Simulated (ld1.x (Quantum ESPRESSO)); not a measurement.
# Pseudopotential generation for Ag: RRKJ, Wu–Cohen

Aim: build the potential from the settings below, then test how well it stands in for the atom: other configurations, scattering, ghost states and the plane-wave cutoff that it needs.

The numbers are computed with ld1.x (Quantum ESPRESSO) 7.5 (Wu–Cohen, scalar-relativistic, spin-unpolarised reference atom).

### Step 1. The atom and the settings

The settings as typed:

```
element                 : silver (Ag, Z = 47)
type                    : norm-conserving RRKJ (Kleinman–Bylander form)
frozen core             : [Kr]
valence charge          : 11
reference configuration : 4d10 5s1 5p0
partial waves           : 5s (bound): rc 2.30 bohr; 5p (bound, empty): rc 3.25 bohr; 4d (bound): rc 1.55 bohr
local potential         : the d channel
core correction         : a·sin(br)/r model core, default radius (core density twice the valence density)
```

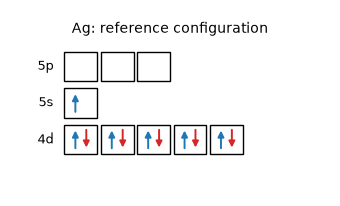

The outer shells as boxes. The arrows follow Hund's rule for the drawing; the calculation itself is spin-unpolarised.

### Step 2. The generation run

Contents of Ag.in:

```
 &input
   title='Ag', zed=47., rel=1, dft='WC', iswitch=3,
   config='[Kr] 4d10 5s1 5p0',
   nld=3, rlderiv=3.55, eminld=-3.0, emaxld=5.0, deld=0.02
 /
 &inputp
   pseudotype=2, tm=.false., rho0=0.001, lloc=2,
   nlcc=.true.,
   file_pseudopw='Ag.UPF', file_wfcaegen='ae.wfc', file_wfcncgen='nc.wfc', file_beta='beta', file_chi='chi'
 /
3
5S  1  0   1.00   0.00  2.30  2.30  0.0
5P  2  1   0.00   0.00  3.25  3.25  0.0
4D  3  2  10.00   0.00  1.55  1.55  0.0
 &test
   configts(1)='4d10 5s1 5p0'
 /
```

The run is started by

```bash
$ ld1.x < Ag.in > Ag.out
```

Output in Ag.out (without the banner and most projector matrices):

```text
     Program LD1 v.7.5
     --------------------------- All-electron run ----------------------------

     Ag
     scalar relativistic calculation

     atomic number is 47.00
     dft =WC   lsd =0 sic =0 latt =0  beta=0.20 tr2=1.0E-14
     Exchange-correlation= WC
                           (   1   4  11   4   0   0   0)
     mesh =1237 r(mesh) =  99.46963 a.u. xmin = -7.00 dx = 0.01250
     1 Ry =  13.60569312 eV, c = 137.03599908

     n l     nl                  e(Ry)          e(Ha)          e(eV)
     1 0     1S 1( 2.00)     -1861.4867      -930.7434    -25326.8168
     2 0     2S 1( 2.00)      -274.0745      -137.0373     -3728.9737
     2 1     2P 1( 6.00)      -245.8909      -122.9455     -3345.5163
     3 0     3S 1( 2.00)       -50.2311       -25.1156      -683.4291
     3 1     3P 1( 6.00)       -40.9727       -20.4863      -557.4618
     4 0     4S 1( 2.00)        -6.9835        -3.4918       -95.0155
     4 1     4P 1( 6.00)        -4.3028        -2.1514       -58.5419
     3 2     3D 1(10.00)       -26.3534       -13.1767      -358.5565
     4 2     4D 1(10.00)        -0.5475        -0.2737        -7.4487
     5 0     5S 1( 1.00)        -0.3237        -0.1619        -4.4048
     5 1     5P 1( 0.00)        -0.0472        -0.0236        -0.6423

     final scf error:  6.0E-16 reached in  26 iterations

     Etot =  -10630.670150 Ry,   -5315.335075 Ha, -144637.635751 eV

     Ekin =   11044.043595 Ry,    5522.021797 Ha,  150261.867988 eV
     Encl =  -25698.532544 Ry,  -12849.266272 Ha, -349646.347499 eV
     Eh   =    4320.568133 Ry,    2160.284067 Ha,   58784.324137 eV
     Exc  =    -296.749334 Ry,    -148.374667 Ha,   -4037.480377 eV

     normalization and overlap integrals

     s(1S/1S) =  1.000000  <r> =   0.0311  <r2> =    0.0013  r(max) =   0.0202
     s(2S/2S) =  1.000000  <r> =   0.1350  <r2> =    0.0215  r(max) =   0.1136
     s(2P/2P) =  1.000000  <r> =   0.1177  <r2> =    0.0169  r(max) =   0.0907
     s(3S/3S) =  1.000000  <r> =   0.3687  <r2> =    0.1555  r(max) =   0.3328
     s(3P/3P) =  1.000000  <r> =   0.3677  <r2> =    0.1570  r(max) =   0.3246
     s(4S/4S) =  1.000000  <r> =   0.9116  <r2> =    0.9424  r(max) =   0.8186
     s(4P/4P) =  1.000000  <r> =   1.0007  <r2> =    1.1497  r(max) =   0.8714
     s(3D/3D) =  1.000000  <r> =   0.3459  <r2> =    0.1426  r(max) =   0.2725
     s(4D/4D) =  1.000000  <r> =   1.4186  <r2> =    2.5080  r(max) =   1.0381
     s(5S/5S) =  1.000000  <r> =   3.1228  <r2> =   11.3940  r(max) =   2.4902
     s(5P/5P) =  1.000000  <r> =   5.4409  <r2> =   36.6666  r(max) =   3.7149

     ------------------------ End of All-electron run ------------------------

     --------------------- Generating NC pseudopotential ---------------------

      Generating local pot.: lloc=2, matching radius rcloc =   1.5500

      Computing core charge for nlcc:

       r > 0.79 : true rho core
       r < 0.79 : rho core = a sin(br)/r    a=  18.04  b=   2.68

      Integrated core pseudo-charge :  10.75

      Wfc   5S  rcut= 2.282  Estimated cut-off energy=        8.29 Ry
      Using 4 Bessel functions for this wfc, rho(0) = 0.001
      This function has    0 nodes for 0 < r <    2.282

      Wfc   5P  rcut= 3.238  Estimated cut-off energy=       16.44 Ry
      This function has    0 nodes for 0 < r <    3.238

     ------------------- End of pseudopotential generation -------------------

     [... the all-electron block is printed once more ...]


     Computing logarithmic derivative in   3.55595
     Computing logarithmic derivative in   3.55595
     Computing the partial wave expansion
     R is outside the sphere for l=    0 j= 0.00
     R is outside the sphere for l=    1 j= 0.00
       no projector for channel:   2

     ---------------------- Testing the pseudopotential ----------------------

     Ag
     scalar relativistic calculation

     atomic number is 47.00   valence charge is 11.00
     dft =WC   lsd =0 sic =0 latt =0  beta=0.20 tr2=1.0E-14
     mesh =1237 r(mesh) =  99.46963 xmin = -7.00 dx = 0.01250

     n l     nl             e AE (Ry)        e PS (Ry)    De AE-PS (Ry)
     3 2     4D   1(10.00)       -0.54747       -0.54747        0.00001
     1 0     5S   1( 1.00)       -0.32375       -0.32375        0.00000
     2 1     5P   1( 0.00)       -0.04721       -0.04721        0.00000

     eps = 7.2E-15  iter = 15

     Etot =  -10630.670150 Ry,   -5315.335075 Ha, -144637.635751 eV
     Etotps =   -94.215355 Ry,     -47.107678 Ha,   -1281.865209 eV

     Ekin =      66.524430 Ry,      33.262215 Ha,     905.110978 eV
     Encl =    -197.660019 Ry,     -98.830010 Ha,   -2689.301568 eV
     Ehrt =      71.758154 Ry,      35.879077 Ha,     976.319421 eV
     Ecxc =     -35.218927 Ry,     -17.609463 Ha,    -479.177906 eV
     (Ecc =     -18.540520 Ry,      -9.270260 Ha,    -252.256622 eV)
     Epseu=       0.381007 Ry,       0.190504 Ha,       5.183865 eV

     ---------------------- End of pseudopotential test ----------------------
```

Wall time 3.1 s (1 thread, shared host). (Generation and the later configuration tests together.)

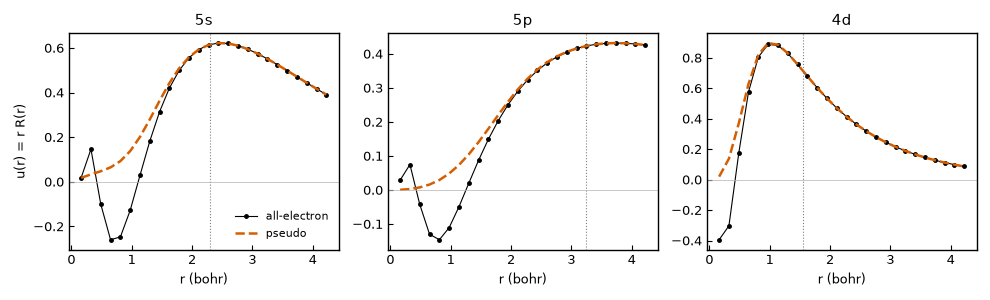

Bound waves of the atom and their pseudo partners (5s, 5p, 4d), with the matching radii dotted. The curves join 26 sampled radii, too few to resolve the innermost nodes.

### Step 3. Configuration tests

Contents of Ag.test.in:

```
 &input
   title='Ag', zed=47., rel=1, dft='WC', iswitch=2,
   config='[Kr] 4d10 5s1 5p0'
 /
 &test
   file_pseudo='Ag.UPF', nconf=8,
   configts(1)='4d10 5s1 5p0',
   configts(2)='4d10 5s0 5p0',
   configts(3)='4d9 5s0 5p0',
   configts(4)='4d8 5s0 5p0',
   configts(5)='4d9 5s1 5p1',
   configts(6)='4d9 5s1 5p0',
   configts(7)='4d10 5s0.5 5p0',
   configts(8)='4d9 5s2 5p0'
 /
```

The run is started by

```bash
$ ld1.x < Ag.test.in > Ag.test.out
```

Ag.test.out, the pseudopotential blocks, each with the warnings that came before it:

```text
     ---------------------- Testing the pseudopotential ----------------------

     Ag
     scalar relativistic calculation

     atomic number is 47.00   valence charge is 11.00
     dft =WC   lsd =0 sic =0 latt =0  beta=0.20 tr2=1.0E-14
     mesh =1237 r(mesh) =  99.46963 xmin = -7.00 dx = 0.01250

     n l     nl             e AE (Ry)        e PS (Ry)    De AE-PS (Ry)
     3 2     4D   1(10.00)       -0.54747       -0.54747        0.00001
     1 0     5S   1( 1.00)       -0.32375       -0.32375        0.00000
     2 1     5P   1( 0.00)       -0.04721       -0.04721       -0.00000

     eps = 8.8E-15  iter = 19

     Etot =  -10630.670150 Ry,   -5315.335075 Ha, -144637.635751 eV
     Etotps =   -94.215355 Ry,     -47.107677 Ha,   -1281.865201 eV

     Ekin =      66.524430 Ry,      33.262215 Ha,     905.110986 eV
     Encl =    -197.660020 Ry,     -98.830010 Ha,   -2689.301570 eV
     Ehrt =      71.758154 Ry,      35.879077 Ha,     976.319424 eV
     Ecxc =     -35.218927 Ry,     -17.609463 Ha,    -479.177907 eV
     (Ecc =     -18.540520 Ry,      -9.270260 Ha,    -252.256622 eV)
     Epseu=       0.381007 Ry,       0.190504 Ha,       5.183866 eV

     ---------------------- End of pseudopotential test ----------------------

     Warning: n=2, l=1 expected 0 nodes, found 1
     ---------------------- Testing the pseudopotential ----------------------

     Ag
     [...]
     n l     nl             e AE (Ry)        e PS (Ry)    De AE-PS (Ry)
     3 2     4D   1(10.00)       -1.15035       -1.14808       -0.00227
     1 0     5S   1( 0.00)       -0.82517       -0.82779        0.00262
     2 1     5P   1( 0.00)       -0.45362       -0.45362        0.00000

     eps = 6.5E-15  iter = 11

     Etot =  -10630.101979 Ry,   -5315.050989 Ha, -144629.905387 eV
     Etotps =   -93.646002 Ry,     -46.823001 Ha,   -1274.118765 eV
     dEtot_ae =       0.568171 Ry
     dEtot_ps =       0.569353 Ry,   Delta E=      -0.001181 Ry

     [...]
     ---------------------- End of pseudopotential test ----------------------

     ---------------------- Testing the pseudopotential ----------------------

     Ag
     [...]
     n l     nl             e AE (Ry)        e PS (Ry)    De AE-PS (Ry)
     3 2     4D   1( 9.00)       -2.12432       -2.13061        0.00629  !
     1 0     5S   1( 0.00)       -1.52243       -1.52376        0.00133
     2 1     5P   1( 0.00)       -1.04384       -1.04384        0.00000

     eps = 1.7E-15  iter = 23

     Etot =  -10628.475693 Ry,   -5314.237846 Ha, -144607.778640 eV
     Etotps =   -92.018461 Ry,     -46.009231 Ha,   -1251.974943 eV
     dEtot_ae =       2.194457 Ry
     dEtot_ps =       2.196893 Ry,   Delta E=      -0.002436 Ry

     [...]
     ---------------------- End of pseudopotential test ----------------------

     ---------------------- Testing the pseudopotential ----------------------

     Ag
     [...]
     n l     nl             e AE (Ry)        e PS (Ry)    De AE-PS (Ry)
     3 2     4D   1( 8.00)       -3.21542       -3.24188        0.02646  !
     1 0     5S   1( 0.00)       -2.30287       -2.30618        0.00330
     2 1     5P   1( 0.00)       -1.73083       -1.73083        0.00000

     eps = 5.2E-15  iter = 15

     Etot =  -10625.814880 Ry,   -5312.907440 Ha, -144571.576436 eV
     Etotps =   -89.341986 Ry,     -44.670993 Ha,   -1215.559642 eV
     dEtot_ae =       4.855270 Ry
     dEtot_ps =       4.873369 Ry,   Delta E=      -0.018099 Ry

     [...]
     ---------------------- End of pseudopotential test ----------------------

     BEWARE! Errors in PS-KS equations
     ---------------------- Testing the pseudopotential ----------------------

     Ag
     [...]
     n l     nl             e AE (Ry)        e PS (Ry)    De AE-PS (Ry)
     3 2     4D   1( 9.00)       -0.91880       -1.42400        0.50520  !
     1 0     5S   1( 1.00)       -0.49948       -0.93686        0.43738  !
     2 1     5P   1( 1.00)       -0.15053       -0.15053        0.00000

     eps = 2.9E-15  iter = 30

     Etot =  -10630.034687 Ry,   -5315.017344 Ha, -144628.989840 eV
     Etotps =   -93.394675 Ry,     -46.697338 Ha,   -1270.699288 eV
     dEtot_ae =       0.635463 Ry
     dEtot_ps =       0.820679 Ry,   Delta E=      -0.185217 Ry

     [...]
     ---------------------- End of pseudopotential test ----------------------

     ---------------------- Testing the pseudopotential ----------------------

     Ag
     [...]
     n l     nl             e AE (Ry)        e PS (Ry)    De AE-PS (Ry)
     3 2     4D   1( 9.00)       -1.41602       -1.42400        0.00798  !
     1 0     5S   1( 1.00)       -0.93968       -0.93686       -0.00282
     2 1     5P   1( 0.00)       -0.53023       -0.53023        0.00000

     eps = 2.6E-15  iter = 13

     Etot =  -10629.702301 Ry,   -5314.851150 Ha, -144624.467495 eV
     Etotps =   -93.244141 Ry,     -46.622071 Ha,   -1268.651171 eV
     dEtot_ae =       0.967849 Ry
     dEtot_ps =       0.971213 Ry,   Delta E=      -0.003364 Ry

     [...]
     ---------------------- End of pseudopotential test ----------------------

     ---------------------- Testing the pseudopotential ----------------------

     Ag
     [...]
     n l     nl             e AE (Ry)        e PS (Ry)    De AE-PS (Ry)
     3 2     4D   1(10.00)       -0.83670       -0.83551       -0.00119
     1 0     5S   1( 0.50)       -0.56517       -0.56613        0.00096
     2 1     5P   1( 0.00)       -0.23737       -0.23784        0.00047

     eps = 1.9E-15  iter = 12

     Etot =  -10630.448814 Ry,   -5315.224407 Ha, -144634.624329 eV
     Etotps =   -93.993763 Ry,     -46.996882 Ha,   -1278.850299 eV
     dEtot_ae =       0.221335 Ry
     dEtot_ps =       0.221591 Ry,   Delta E=      -0.000256 Ry

     [...]
     ---------------------- End of pseudopotential test ----------------------

     ---------------------- Testing the pseudopotential ----------------------

     Ag
     [...]
     n l     nl             e AE (Ry)        e PS (Ry)    De AE-PS (Ry)
     3 2     4D   1( 9.00)       -0.78654       -0.79790        0.01136  !
     1 0     5S   1( 2.00)       -0.41155       -0.40848       -0.00307
     2 1     5P   1( 0.00)       -0.08609       -0.08609        0.00000

     eps = 9.8E-16  iter = 20

     Etot =  -10630.372545 Ry,   -5315.186272 Ha, -144633.586625 eV
     Etotps =   -93.911317 Ry,     -46.955659 Ha,   -1277.728560 eV
     dEtot_ae =       0.297605 Ry
     dEtot_ps =       0.304038 Ry,   Delta E=      -0.006432 Ry

     [...]
     ---------------------- End of pseudopotential test ----------------------
```

1 test gave no usable energy difference (4d9 5s1 5p1).

Excitation and ionisation energies from 4d10 5s1 5p0, with the error of the potential. A star marks tests that logged a warning.

```csv
valence configuration,charge,ΔE all-electron (eV),error AE − PS (meV)
4d10 5s0 5p0 *,+1,7.730,-16
4d9 5s0 5p0,+2,29.857,-33
4d8 5s0 5p0,+3,66.059,-246
4d9 5s1 5p0,+1,13.168,-46
4d10 5s0.5 5p0,+0.5,3.011,-3.5
4d9 5s2 5p0,0,4.049,-88
```

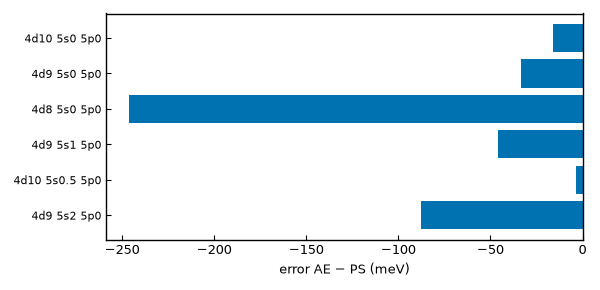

Error of the potential in each test configuration.

### Step 4. Logarithmic derivatives

Taken from the files of the generation run. The phase is arctan(r·u′/u) with u = r·R, unwrapped, with energies in Ry. A pole is an energy at which the radial function vanishes at the test radius. The pseudo phase is shifted by a multiple of π to meet the all-electron one at the reference energy. Levels narrower than the energy grid can be missing from the poles. The last column is the largest difference on the grid between −1 and +1 Ry.

| channel | radius (bohr) | reference (Ry) | poles AE | poles PS | window around the reference with phases within 0.05 rad (Ry) | largest difference near zero (rad) |
| --- | --- | --- | --- | --- | --- | --- |
| s | 3.56 | -0.32 | 0.24, 4.35 | 0.23, 3.67 | below 1.4 | 0.007 |
| p | 3.56 | -0.05 | 0.98 | 0.98, 4.91 | below 2.3 | 0.002 |
| d | 3.56 | -0.55 | -0.51, 2.41 | -0.51, 2.41 | below 4.3 | 0.004 |

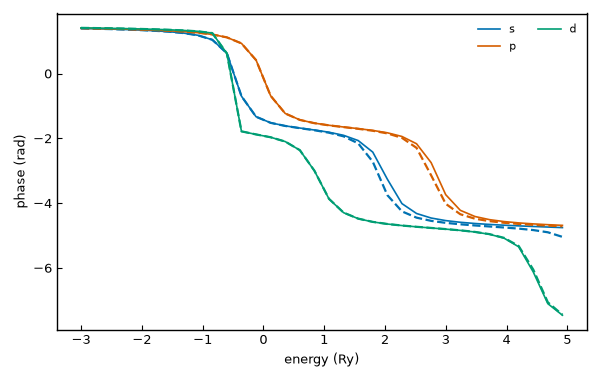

Phases by channel: all-electron solid, pseudo dashed.

### Step 5. Plane-wave convergence, by spherical Bessel functions

This step uses the generator's waves and projectors in a separate script. Basis: spherical Bessel functions vanishing at 20 bohr, q² up to the cutoff; potential fixed at the reference.

All-electron valence levels (Ry): 5s -0.3237, 5p -0.0472, 4d -0.5475. The lowest levels of each channel (Ry) by cutoff; the last column sums, over occupied levels, occupation times the distance from the level at 400 Ry. A positive value at high cutoff is not a bound level.

| cutoff (Ry) | s #1 | s #2 | p #1 | p #2 | d #1 | f #1 | Σ f·Δε (mRy) |
| --- | --- | --- | --- | --- | --- | --- | --- |
| 8 | -2.7833 | -0.3171 | -0.0468 | 0.0567 | 0.0594 | 0.1111 | 6075.1 |
| 15 | -6.8560 | -0.3194 | -0.1689 | -0.0470 | 0.0433 | 0.1111 | 5912.1 |
| 21 | -8.7629 | -0.3225 | -1.5489 | -0.0471 | -0.1300 | 0.1111 | 4175.5 |
| 35 | -9.7024 | -0.3237 | -2.9902 | -0.0471 | -0.4308 | 0.1111 | 1166.9 |
| 50 | -9.7951 | -0.3237 | -3.2233 | -0.0471 | -0.5346 | 0.1111 | 129.1 |
| 70 | -9.7965 | -0.3238 | -3.2498 | -0.0471 | -0.5471 | 0.1111 | 3.5 |
| 90 | -9.7977 | -0.3238 | -3.2501 | -0.0471 | -0.5474 | 0.1111 | 1.2 |
| 100 | -9.7982 | -0.3238 | -3.2504 | -0.0471 | -0.5474 | 0.1111 | 0.9 |
| 120 | -9.7985 | -0.3238 | -3.2508 | -0.0471 | -0.5474 | 0.1111 | 0.3 |
| 400 | -9.7985 | -0.3238 | -3.2509 | -0.0471 | -0.5475 | 0.1111 | 0.0 |

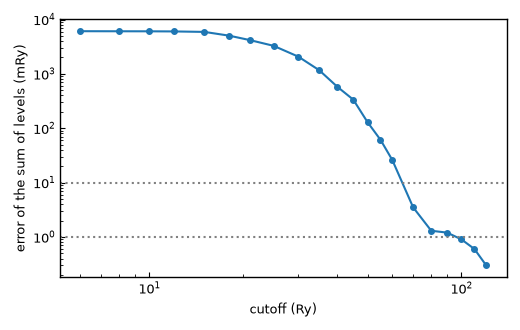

Occupation-weighted error of the valence levels against the cutoff; the dotted lines mark 10 and 1 mRy.

The sum stays within 10 mRy from 70 Ry and within 1 mRy from 100 Ry. The sum leaves out empty levels, which can need more. Ghost test: ghost states, bound below the all-electron valence or empty levels of the same l: s at -133.3 eV, p at -44.2 eV.

### Step 6. Results

| quantity | value |
| --- | --- |
| cutoffs for 10 and 1 mRy, occupied levels | 70 Ry and 100 Ry |
| bound ghosts | s at -133.32 eV, p at -44.23 eV |
| largest test error (AE − PS) | -246 meV, for 4d8 5s0 5p0 (1 test unsolved) |
| largest phase difference near zero energy, channels read | 0.007 rad |

In words: A bound ghost (s, p) makes it unfit for use: electrons can fall into a state that the atom doesn't have. The worst unpolarised test, 4d8 5s0 5p0, is off by 246 meV on 66.1 eV; by total energies transferability rates as poor. That test lies far up in energy; among those under 40 eV, nearer to bonding, the largest error is 88 meV. Of the tests 1 gave no usable energy difference, which is a warning in itself. By its cutoff, 70 Ry for the looser tolerance, it is of middling hardness. The slowest occupied level is 4d: taken alone it needs 70 Ry to come within 1 mRy, against 25 Ry for 5s. Near zero energy the phases of the channels with partial waves agree within 0.007 rad. These are tests on the free atom; a crystal test is still owed.
